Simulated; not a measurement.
## ZnSe: single-point calculation

System: ZnSe (slab, 6 atoms in the cell).
Method: DFT, LDA, all-electron LAPW, scalar-relativistic.

It belongs to a series of runs on one base structure; here: no images along the normal, LAPW.

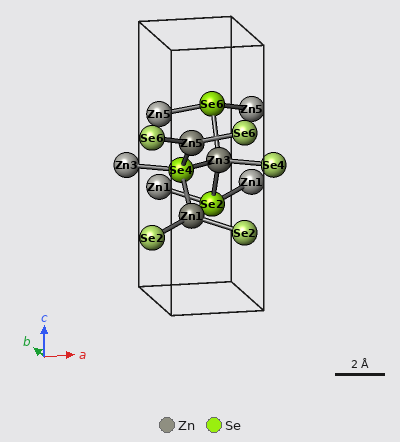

Figure 1. The structure as given in the input (ball-and-stick view of the cell of the calculation, with the vacuum cut short, seen slightly off an axis; neighbours outside the cell are drawn fainter; atoms are numbered from 1 in the order of the input).

### Input
```yaml
crystal:
  lattice:
    - [3.9370274877, 0.0, 0.0]
    - [0.0, 5.5677976685, 0.0]
    - [0.0, 0.0, 19.937]
  atoms:
    - { symbol: Zn, position: [0.25, 0.0841758336, 0.4226181302] }
    - { symbol: Se, position: [0.75, 0.8779382358, 0.3937943372] }
    - { symbol: Zn, position: [0.75, 0.6669689217, 0.5000000234] }
    - { symbol: Se, position: [0.25, 0.408802617, 0.4999999714] }
    - { symbol: Zn, position: [0.25, 0.0841759727, 0.5773818662] }
    - { symbol: Se, position: [0.75, 0.8779384193, 0.6062056716] }
  periodic: [true, true, false]
kpoints:
  mp_grid: { grid: [7, 5, 1] }
scf:
  occupations: { method: fermi_dirac, width: 0.02 }
hamiltonian:
  xc: lda
  pseudopotentials: { kind: all_electron, lapw: { basis_error: 0.001 } }
output:
  forces: true
  stress: true
  eigenvalues: true
```

Run on 2 threads of Intel Xeon (Granite Rapids), 64 GiB of memory available, shared host.

Run as:
```bash
dft run input.yaml --threads 2 --pin off --max-ram 4096MiB --backend cpu --events-out ev --progress --plain --runs-dir out
```

### Log
```
Warning: crystal.periodic: the lattice vector that does not repeat stood 0.000° off the slab's normal, 19.937 Å along it as the deck builds it. The run solves the slab on a vector along the normal, 32.270 Å long, with every atom where it was (on the deck's vector they left 15.70 Å outside them, and the widest stretch free of ions among them is 1.54 Å). A fractional position that the run reports is one of the run's cell, which starts as this one, and not of the deck's: it goes into a deck with that cell's vectors. The slab on that cell runs as it stands in a deck that lists each atom with its symbol and moment, types crystal.periodic and leaves out crystal.checkpoint, crystal.saddle_side, crystal.structure_sha256, crystal.space_group, crystal.setting, crystal.reduce_to_primitive, crystal.supercell, crystal.defects and each atom's wyckoff. Where those keys changed the vectors of the plane, lay the indices of each lattice_plane and lattice_line anew on these rows. Along the normal they count this vector already. An outside_sphere can name other atoms there (type this run's as sites). In the order of the run's atom list the slab is: crystal.lattice: [[3.9370274877, 0.0, 0.0], [0.0, 5.5677976685, 0.0], [0.0, 0.0, 32.2696895478656]]; position: [0.25, 0.08417583360000001, 0.2611037719870069]; position: [0.7500000000000001, 0.8779382358000002, 0.2432957307851042]; position: [0.7500000000000001, 0.6669689217000001, 0.30891218992793634]; position: [0.25, 0.408802617, 0.30891215780107006]; position: [0.25, 0.08417597270000002, 0.35672057673051843]; position: [0.7500000000000001, 0.8779384193000002, 0.37452862559344313];
Warning: the atoms were moved onto the symmetric positions of the space group found under crystal.symmetry.tolerance 1.0e-5 (fractional; no operation is sought that the atoms, as they stand in a round, miss by more than twice it, and no atom is moved by as much as it), and the run uses the moved positions. Before a round's move an operation carried an atom to 1.14e-6 Å from where it should land, the largest such distance. Atom 3 (counting from 0) moved farthest, by 5.70e-7 Å; the longest move in fractions of the cell, of whichever atom, is 9.2e-3 of the tolerance, in 1 round. To run the atoms as typed, lower crystal.symmetry.tolerance until the operations that they miss are no longer found, or set crystal.symmetry.detect: false (a key that needs symmetry detection or time reversal refuses this as the deck is read). The cell that the run holds for the slab and the positions used, fractions of it, in the order of the run's atom list, to be typed as slab_cell_height_set says: crystal.lattice: [[3.9370274877, 0.0, 0.0], [0.0, 5.5677976685, 0.0], [0.0, 0.0, 32.2696895478656]]; position: [0.25, 0.08417590315000002, 0.2611037730990907]; position: [0.7500000000000001, 0.8779383275500001, 0.24329572806667704]; position: [0.7500000000000001, 0.6669689217000001, 0.3089121754708465]; position: [0.25, 0.408802617, 0.3089121754708465]; position: [0.25, 0.08417590315000002, 0.35672057784260225]; position: [0.7500000000000001, 0.8779383275500001, 0.374528622875016];
crystal.periodic: the lattice vector that does not repeat stood 0.000° off the slab's normal, 19.937 Å along it as the deck builds it. The run solves the slab on a vector along the normal, 32.270 Å long, with every atom where it was (on the deck's vector they left 15.70 Å outside them, and the widest stretch free of ions among them is 1.54 Å). A fractional position that the run reports is one of the run's cell, which starts as this one, and not of the deck's: it goes into a deck with that cell's vectors. The slab on that cell runs as it stands in a deck that lists each atom with its symbol and moment, types crystal.periodic and leaves out crystal.checkpoint, crystal.saddle_side, crystal.structure_sha256, crystal.space_group, crystal.setting, crystal.reduce_to_primitive, crystal.supercell, crystal.defects and each atom's wyckoff. Where those keys changed the vectors of the plane, lay the indices of each lattice_plane and lattice_line anew on these rows. Along the normal they count this vector already. An outside_sphere can name other atoms there (type this run's as sites). In the order of the run's atom list the slab is: crystal.lattice: [[3.9370274877, 0.0, 0.0], [0.0, 5.5677976685, 0.0], [0.0, 0.0, 32.2696895478656]]; position: [0.25, 0.08417583360000001, 0.2611037719870069]; position: [0.7500000000000001, 0.8779382358000002, 0.2432957307851042]; position: [0.7500000000000001, 0.6669689217000001, 0.30891218992793634]; position: [0.25, 0.408802617, 0.30891215780107006]; position: [0.25, 0.08417597270000002, 0.35672057673051843]; position: [0.7500000000000001, 0.8779384193000002, 0.37452862559344313];
LAPW: plane waves up to 9.545 Å⁻¹, error target 1.0e-3 eV per atom; small_component_spin mean_spin; Zn in spheres of 1.191 Å, 20 of its electrons in bands, Dirac shells []; Se in spheres of 1.160 Å, 24 of its electrons in bands, Dirac shells [] (how accurate: hamiltonian.pseudopotentials.lapw.basis_error, Limitations)
Engine: dft, x86_64-unknown-linux-gnu
Pseudopotentials: kind: all_electron
Pseudopotential: Zn, LAPW, valence charge 20, lapw/all_electron/scalar/gaussian/Zn, Koelling and Harmon's equation, gaussian nucleus
Pseudopotential: Se, LAPW, valence charge 24, lapw/all_electron/scalar/gaussian/Se, Koelling and Harmon's equation, gaussian nucleus
Functional definition: SPW92
  exchange = slater_x
  correlation = pw_c
Error: memory limit exceeded: the `scf loop` phase needs 4.81 GiB against the run's memory maximum of 4.00 GiB; largest carriers: full-potential basis 3.67 GiB, full-potential band sums 0.33 GiB, unmodelled-tail allowance 0.30 GiB, wavefunctions 0.16 GiB, density mixer 0.14 GiB; a smaller basis.ecutwfc or, where none is typed, a larger hamiltonian.pseudopotentials.lapw.basis_error lowers the `full-potential` rows, and so do fewer k-points and bands; a spill directory would not be enough: with 12 of 12 wavefunction blocks spilled the largest phase would still need 4.67 GiB
with nothing else changed it takes a maximum of at least 4.81 GiB, with nothing to spare, and 5.29 GiB leaves up to a tenth: --max-ram 5.29GiB where that set the maximum, else more of the term that did, and with no share typed, where 5.29 GiB is over 0.88 of the host's memory or its container's limit, a share of 0.88 or more that holds the maximum too (--max-ram-frac F), where one does; The budget is ten elevenths of this run's memory maximum, which was set by `override`, `--max-ram`. Only more of that lifts it, as far as the next of its terms, where there is one: `probe`, the memory found free on the host or within its container's limit (plus what this process already holds); `hard-limit-fraction`, `--max-ram-frac`'s share of the host's memory or its container's limit, at most the whole. Or run on fewer --threads (every phase holds memory for each worker), or reduce the deck (k-points, bands, cutoff, basis.xc_grid; a resume cannot: its deck is fixed); --dry-run prints the memory plan (there is none under scf.eigensolver.kind: dense, nor of a phonons: deck that is refused for the q-mesh of its integrals; under relax.cell it leaves out what runs after the relaxation; the manual's page Python interface lists what else it leaves out, under The engine at run.memory_plan())
```

### What the run reported

- outcome: refused by the program

### Diagnosis

The program refused the input: “memory limit exceeded: the `scf loop` phase needs 4.81 GiB against the run's memory maximum of 4.00 GiB; largest carriers: full-potential basis 3.67 GiB, full-potential band sums 0.33 GiB, unmodelled-tail allowance 0.30 GiB, wavefunctions 0.16 GiB, density mixer 0.14 GiB …”

The run behind this (6 atoms in its input) lasted 0.28 s of wall time on 2 threads of Intel Xeon 6975P-C (Granite Rapids). The machine was shared, so the time is rough. The program was a development build.
